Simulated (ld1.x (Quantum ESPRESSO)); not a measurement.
# Pseudopotential generation for Cr: PAW, PBE

Task: generate the file, and judge it by its errors in other configurations, its logarithmic derivatives, its ghosts and its cutoff.

Method: ld1.x (Quantum ESPRESSO) 7.5, PBE, scalar-relativistic.

### Step 1. Starting point

The settings as typed:

```
element                 : chromium (Cr, Z = 24)
type                    : PAW
frozen core             : [Ne]
valence charge          : 14
reference configuration : 3s2 3p6 3d4 4s0 4p0 (charge +2)
partial waves           : 3s (bound): rcut 1.25, rcutus 1.70 bohr; 4s (bound, empty): rcut 1.25, rcutus 1.70 bohr; 3p (bound): rcut 1.45, rcutus 1.85 bohr; 4p (bound, empty): rcut 1.45, rcutus 1.85 bohr; 3d (bound): rcut 0.80, rcutus 1.05 bohr; 3d channel at -1.1 Ry: rcut 0.80, rcutus 1.05 bohr
local potential         : all-electron potential smoothed inside 0.90 bohr (lloc = -1)
core correction         : not asked for
augmentation charge     : PSQ, inside the norm-conserving radii
```

### Step 2. The generation run

The input, Cr.in:

```
 &input
   title='Cr', zed=24., rel=1, dft='PBE', iswitch=3,
   config='[Ar] 3d4 4s0 4p0',
   nld=3, rlderiv=2.00, eminld=-9.0, emaxld=5.0, deld=0.04
 /
 &inputp
   pseudotype=3, lpaw=.true., tm=.true., lloc=-1, rcloc=0.90,
   nlcc=.false.,
   which_augfun='PSQ', rmatch_augfun_nc=.true.,
   file_pseudopw='Cr.UPF', file_wfcaegen='ae.wfc', file_wfcncgen='nc.wfc', file_beta='beta', file_chi='chi', file_wfcusgen='us.wfc'
 /
6
3S  1  0   2.00   0.00  1.25  1.70  0.0
4S  2  0   0.00   0.00  1.25  1.70  0.0
3P  2  1   6.00   0.00  1.45  1.85  0.0
4P  3  1   0.00   0.00  1.45  1.85  0.0
3D  3  2   4.00   0.00  0.80  1.05  0.0
3D  3  2   0.00  -1.10  0.80  1.05  0.0
 &test
   configts(1)='3s2 3p6 3d4 4s0 4p0'
 /
```

Run with:

```bash
ld1.x < Cr.in > Cr.out
```

What the program wrote to Cr.out (without the banner and most projector matrices):

```text
     Program LD1 v.7.5
     --------------------------- All-electron run ----------------------------

     Cr
     scalar relativistic calculation

     atomic number is 24.00
     dft =PBE   lsd =0 sic =0 latt =0  beta=0.20 tr2=1.0E-14
     Exchange-correlation= PBE
                           (   1   4   3   4   0   0   0)
     mesh =1183 r(mesh) =  99.18097 a.u. xmin = -7.00 dx = 0.01250
     1 Ry =  13.60569312 eV, c = 137.03599908

     n l     nl                  e(Ry)          e(Ha)          e(eV)
     1 0     1S 1( 2.00)      -433.8104      -216.9052     -5902.2906
     2 0     2S 1( 2.00)       -50.6130       -25.3065      -688.6250
     2 1     2P 1( 6.00)       -42.7879       -21.3939      -582.1589
     3 0     3S 1( 2.00)        -6.9932        -3.4966       -95.1468
     3 1     3P 1( 6.00)        -4.8847        -2.4424       -66.4603
     3 2     3D 1( 4.00)        -1.6799        -0.8399       -22.8559
     4 0     4S 1( 0.00)        -1.3701        -0.6850       -18.6411
     4 1     4P 1( 0.00)        -0.9887        -0.4944       -13.4522

     final scf error:  4.6E-15 reached in  33 iterations

     Etot =   -2099.371357 Ry,   -1049.685678 Ha,  -28563.402430 eV

     Ekin =    2120.712496 Ry,    1060.356248 Ha,   28853.763417 eV
     Encl =   -4976.185615 Ry,   -2488.092807 Ha,  -67704.454396 eV
     Eh   =     852.284038 Ry,     426.142019 Ha,   11595.915074 eV
     Exc  =     -96.182276 Ry,     -48.091138 Ha,   -1308.626525 eV

     normalization and overlap integrals

     s(1S/1S) =  1.000000  <r> =   0.0636  <r2> =    0.0054  r(max) =   0.0417
     s(2S/2S) =  1.000000  <r> =   0.2931  <r2> =    0.1015  r(max) =   0.2428
     s(2P/2P) =  1.000000  <r> =   0.2599  <r2> =    0.0831  r(max) =   0.1988
     s(3S/3S) =  1.000000  <r> =   0.8976  <r2> =    0.9296  r(max) =   0.7764
     s(3P/3P) =  1.000000  <r> =   0.9561  <r2> =    1.0766  r(max) =   0.7961
     s(3D/3D) =  1.000000  <r> =   1.2279  <r2> =    1.9427  r(max) =   0.8162
     s(4S/4S) =  1.000000  <r> =   2.6919  <r2> =    8.1972  r(max) =   2.3619
     s(4P/4P) =  1.000000  <r> =   3.1862  <r2> =   11.5192  r(max) =   2.7786

     ------------------------ End of All-electron run ------------------------

     --------------------- Generating PAW atomic setup --------------------

      Generating local potential from pseudized AE potential:
      Matching radius rcloc =   0.9000

      Local pseudo, rcloc= 0.902 Estimated cut-off energy=    29.54 Ry

      Computing core charge for PAW:

       r > 0.45 : true rho core
       r < 0.45 : rho core = a sin(br)/r    a=  33.74  b=   5.92

      Integrated core pseudo-charge :   3.41
      Wfc-us  3S rcutus= 1.685  Estimated cut-off energy=    19.65 Ry
      Wfc-us  4S rcutus= 1.685  Estimated cut-off energy=    40.80 Ry
      Wfc-us  3P rcutus= 1.863  Estimated cut-off energy=    24.97 Ry
      Wfc-us  4P rcutus= 1.863  Estimated cut-off energy=    47.70 Ry
      Wfc-us  3D rcutus= 1.048  Estimated cut-off energy=   102.50 Ry
      Wfc-us  3D rcutus= 1.048  Estimated cut-off energy=   104.28 Ry

     Required augmentation: PSQ   radius:    1.850000

     Q pseudized with Bessel functions
     Expected ecutrho=     655.5787 due to l1=  2   l2=  2

     Estimated PAW energy = -245.841222 Ryd

     The PAW screened D coefficients
     6.89229     8.72028     0.00000     0.00000     0.00000     0.00000
     8.72028     7.14100     0.00000     0.00000     0.00000     0.00000
     0.00000     0.00000    -2.33530     2.12934     0.00000     0.00000
     0.00000     0.00000     2.12934     2.39505     0.00000     0.00000
     0.00000     0.00000     0.00000     0.00000    -1.02167    -0.74907
     0.00000     0.00000     0.00000     0.00000    -0.74907    -0.54774

     The PAW descreened D coefficients (US)
     5.49105     1.01948     0.00000     0.00000     0.00000     0.00000
     1.01948    -1.89920     0.00000     0.00000     0.00000     0.00000
     0.00000     0.00000     7.64145     0.93024     0.00000     0.00000
     0.00000     0.00000     0.93024    -6.76347     0.00000     0.00000
     0.00000     0.00000     0.00000     0.00000     1.37422     1.14330
     0.00000     0.00000     0.00000     0.00000     1.14330     0.92949

     ------------------- End of pseudopotential generation -------------------

     [... the all-electron block is printed once more ...]


     Computing logarithmic derivative in   1.99514
     Computing logarithmic derivative in   1.99514
     Computing the partial wave expansion
     R is outside the sphere for l=    0 j= 0.00
     R is outside the sphere for l=    0 j= 0.00
     R is outside the sphere for l=    1 j= 0.00
     R is outside the sphere for l=    1 j= 0.00
     R is outside the sphere for l=    2 j= 0.00
     R is outside the sphere for l=    2 j= 0.00

     ---------------------- Testing the pseudopotential ----------------------

     Cr
     scalar relativistic calculation

     atomic number is 24.00   valence charge is 14.00
     dft = SLA  PW   PBX  PBC   lsd =0 sic =0 latt =0  beta=0.20 tr2=1.0E-14
     mesh =1183 r(mesh) =  99.18097 xmin = -7.00 dx = 0.01250

     n l     nl             e AE (Ry)        e PS (Ry)    De AE-PS (Ry)
     1 0     3S   1( 2.00)       -6.99316       -6.99317        0.00000
     2 1     3P   1( 6.00)       -4.88474       -4.88475        0.00000
     3 2     3D   1( 4.00)       -1.67988       -1.67988        0.00000
     2 0     4S   1( 0.00)       -1.37009       -1.37009        0.00000
     3 1     4P   1( 0.00)       -0.98872       -0.98872       -0.00000

     eps = 1.8E-17  iter =  6

     Etot =   -2099.371357 Ry,   -1049.685678 Ha,  -28563.402430 eV
     Etotps =  -245.841198 Ry,    -122.920599 Ha,   -3344.839903 eV

     Ekin =     197.901019 Ry,      98.950509 Ha,    2692.580528 eV
     Encl =    -475.054991 Ry,    -237.527495 Ha,   -6463.452419 eV
     Ehrt =     127.495040 Ry,      63.747520 Ha,    1734.658390 eV
     Ecxc =     -96.182266 Ry,     -48.091133 Ha,   -1308.626401 eV

     ---------------------- End of pseudopotential test ----------------------
```

It took 2 s on 1 thread of AMD EPYC 9R45, shared host. (Generation and the later configuration tests together.)

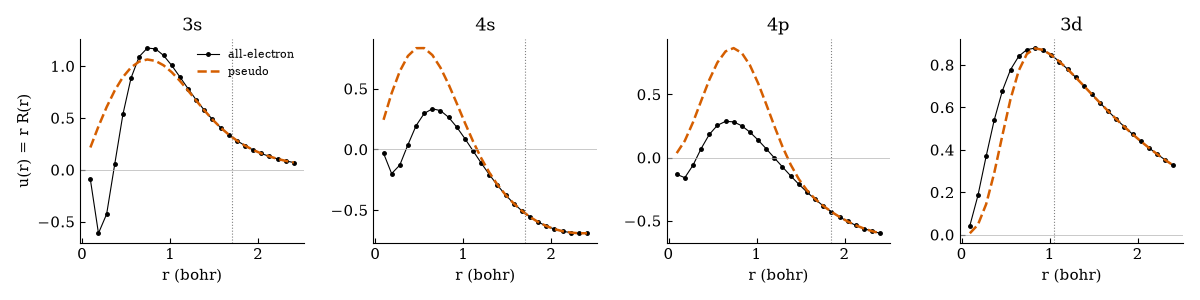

All-electron and pseudo partial waves (3s, 4s, 4p, 3d), with the matching radii dotted. The curves join 26 sampled radii, too few to resolve the innermost nodes.

### Step 3. Configuration tests

The input, Cr.test.in:

```
 &input
   title='Cr', zed=24., rel=1, dft='PBE', iswitch=2,
   config='[Ar] 3d4 4s0 4p0'
 /
 &test
   file_pseudo='Cr.UPF', nconf=8,
   configts(1)='3s2 3p6 3d4 4s0 4p0',
   configts(2)='3s2 3p6 3d5 4s1 4p0',
   configts(3)='3s2 3p6 3d5 4s0 4p0',
   configts(4)='3s2 3p6 3d3 4s0 4p0',
   configts(5)='3s2 3p6 3d4 4s2 4p0',
   configts(6)='3s2 3p6 3d5.5 4s0.5 4p0',
   configts(7)='3s1 3p6 3d5 4s1 4p0',
   configts(8)='3s2 3p6 3d5 4s0 4p1'
 /
```

Run with:

```bash
ld1.x < Cr.test.in > Cr.test.out
```

Cr.test.out, the pseudopotential blocks:

```text
     ---------------------- Testing the pseudopotential ----------------------

     Cr
     scalar relativistic calculation

     atomic number is 24.00   valence charge is 14.00
     dft =SLA  PW   PBX  PBC   lsd =0 sic =0 latt =0  beta=0.20 tr2=1.0E-14
     mesh =1183 r(mesh) =  99.18097 xmin = -7.00 dx = 0.01250

     n l     nl             e AE (Ry)        e PS (Ry)    De AE-PS (Ry)
     1 0     3S   1( 2.00)       -6.99316       -6.99317        0.00000
     2 1     3P   1( 6.00)       -4.88474       -4.88475        0.00000
     3 2     3D   1( 4.00)       -1.67988       -1.67988        0.00000
     2 0     4S   1( 0.00)       -1.37009       -1.37009        0.00000
     3 1     4P   1( 0.00)       -0.98872       -0.98872       -0.00000

     eps = 1.8E-17  iter =  6

     Etot =   -2099.371357 Ry,   -1049.685678 Ha,  -28563.402430 eV
     Etotps =  -245.841198 Ry,    -122.920599 Ha,   -3344.839903 eV

     Ekin =     197.901019 Ry,      98.950509 Ha,    2692.580528 eV
     Encl =    -475.054991 Ry,    -237.527495 Ha,   -6463.452419 eV
     Ehrt =     127.495040 Ry,      63.747520 Ha,    1734.658390 eV
     Ecxc =     -96.182266 Ry,     -48.091133 Ha,   -1308.626401 eV

     ---------------------- End of pseudopotential test ----------------------

     ---------------------- Testing the pseudopotential ----------------------

     Cr
     scalar relativistic calculation

     atomic number is 24.00   valence charge is 14.00
     dft =SLA  PW   PBX  PBC   lsd =0 sic =0 latt =0  beta=0.20 tr2=1.0E-14
     mesh =1183 r(mesh) =  99.18097 xmin = -7.00 dx = 0.01250

     n l     nl             e AE (Ry)        e PS (Ry)    De AE-PS (Ry)
     1 0     3S   1( 2.00)       -5.43824       -5.41933       -0.01891  !
     2 1     3P   1( 6.00)       -3.33999       -3.32198       -0.01801  !
     3 2     3D   1( 5.00)       -0.21409       -0.20862       -0.00547  !
     2 0     4S   1( 1.00)       -0.29450       -0.29958        0.00508  !
     3 1     4P   1( 0.00)       -0.07265       -0.07568        0.00303

     eps = 6.0E-15  iter = 26

     Etot =   -2101.058399 Ry,   -1050.529200 Ha,  -28586.355814 eV
     Etotps =  -247.522660 Ry,    -123.761330 Ha,   -3367.717349 eV
     dEtot_ae =      -1.687043 Ry
     dEtot_ps =      -1.681461 Ry,   Delta E=      -0.005581 Ry

     Ekin =     203.711767 Ry,     101.855884 Ha,    2771.639790 eV
     Encl =    -501.266234 Ry,    -250.633117 Ha,   -6820.074557 eV
     Ehrt =     147.398253 Ry,      73.699127 Ha,    2005.455401 eV
     Ecxc =     -97.366446 Ry,     -48.683223 Ha,   -1324.737984 eV

     ---------------------- End of pseudopotential test ----------------------

     ---------------------- Testing the pseudopotential ----------------------

     Cr
     scalar relativistic calculation

     atomic number is 24.00   valence charge is 14.00
     dft =SLA  PW   PBX  PBC   lsd =0 sic =0 latt =0  beta=0.20 tr2=1.0E-14
     mesh =1183 r(mesh) =  99.18097 xmin = -7.00 dx = 0.01250

     n l     nl             e AE (Ry)        e PS (Ry)    De AE-PS (Ry)
     1 0     3S   1( 2.00)       -5.95220       -5.91908       -0.03312  !
     2 1     3P   1( 6.00)       -3.85684       -3.82392       -0.03293  !
     3 2     3D   1( 5.00)       -0.72577       -0.71356       -0.01220  !
     2 0     4S   1( 0.00)       -0.73147       -0.73926        0.00779  !
     3 1     4P   1( 0.00)       -0.44104       -0.44610        0.00506  !

     eps = 6.9E-15  iter = 26

     Etot =   -2100.551196 Ry,   -1050.275598 Ha,  -28579.454958 eV
     Etotps =  -247.008827 Ry,    -123.504413 Ha,   -3360.726298 eV
     dEtot_ae =      -1.179839 Ry
     dEtot_ps =      -1.167628 Ry,   Delta E=      -0.012211 Ry

     Ekin =     205.314196 Ry,     102.657098 Ha,    2793.441946 eV
     Encl =    -495.700652 Ry,    -247.850326 Ha,   -6744.350957 eV
     Ehrt =     140.580856 Ry,      70.290428 Ha,    1912.699984 eV
     Ecxc =     -97.203226 Ry,     -48.601613 Ha,   -1322.517270 eV

     ---------------------- End of pseudopotential test ----------------------
```

5 tests gave no usable energy difference (3s2 3p6 3d3 4s0 4p0; 3s2 3p6 3d4 4s2 4p0; 3s2 3p6 3d5.5 4s0.5 4p0; 3s1 3p6 3d5 4s1 4p0; others); the test run stopped with "negative rho".

Excitation and ionisation energies from 3s2 3p6 3d4 4s0 4p0, with the error of the potential.

```tsv
valence configuration	charge	ΔE all-electron (eV)	error AE − PS (meV)
3s2 3p6 3d5 4s1 4p0	0	-22.953	-76
3s2 3p6 3d5 4s0 4p0	+1	-16.053	-166
```

### Step 4. Scattering by logarithmic derivatives

Taken from the files of the generation run. The phase is arctan(r·u′/u) with u = r·R, unwrapped, with energies in Ry. A pole is an energy at which the radial function vanishes at the test radius. The pseudo phase is shifted by a multiple of π to meet the all-electron one at the reference energy. Levels narrower than the energy grid can be missing from the poles. Left out: s, p, where the overlap operator is not positive , so their phases aren't trusted. The last column is the largest difference on the grid between −1 and +1 Ry.

| channel | radius (bohr) | reference (Ry) | poles AE | poles PS | window around the reference with phases within 0.05 rad (Ry) | largest difference near zero (rad) |
| --- | --- | --- | --- | --- | --- | --- |
| d | 2.00 | -1.68 | -1.13 | -1.13 | the whole range | 0.000 |

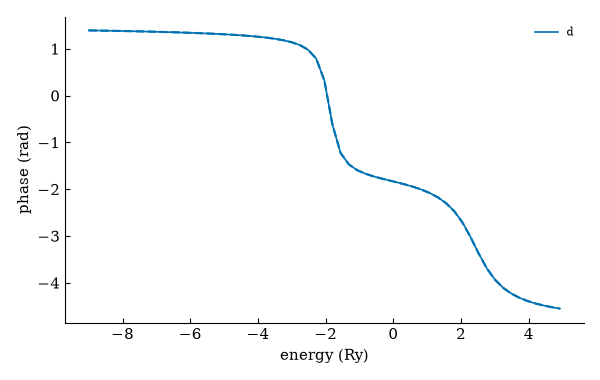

All-electron (solid) and pseudo (dashed) phases against energy.

### Step 5. Plane-wave convergence, by spherical Bessel functions

A separate test, outside the generator: the pseudo-atom's Hamiltonian at the reference potential is diagonalised in spherical Bessel functions j_l(qr) that vanish at 20 bohr, with q² up to the cutoff.

No cutoffs are read. The overlap operator is not positive in s, p (lowest eigenvalue -1.290), so the test is not defined there. The ghost test is not conclusive.

### Step 6. Results

```
                                                quantity                                                 value
                                                 cutoffs                                        not determined
                                            bound ghosts                                        not determined
                            largest test error (AE − PS)  -166 meV, for 3s2 3p6 3d5 4s0 4p0 (5 tests unsolved)
largest phase difference near zero energy, channels read                                             0.000 rad
         lowest eigenvalue of the overlap (Bessel basis)                                            -1.290 (p)
               density cutoff estimated by the generator                                                656 Ry
```

**Reading.** The overlap operator is not positive definite in s, p, so a plane-wave run would break down once the basis is large enough. The worst unpolarised test, 3s2 3p6 3d5 4s0 4p0, is off by 166 meV on 16.1 eV; by total energies transferability rates as poor. The test run broke off, so later configurations gave nothing; the verdict rests on few tests. No cutoffs are read. Ghosts could not be judged. Near zero energy the phases of the channels with partial waves that could be evaluated agree within 0.001 rad.
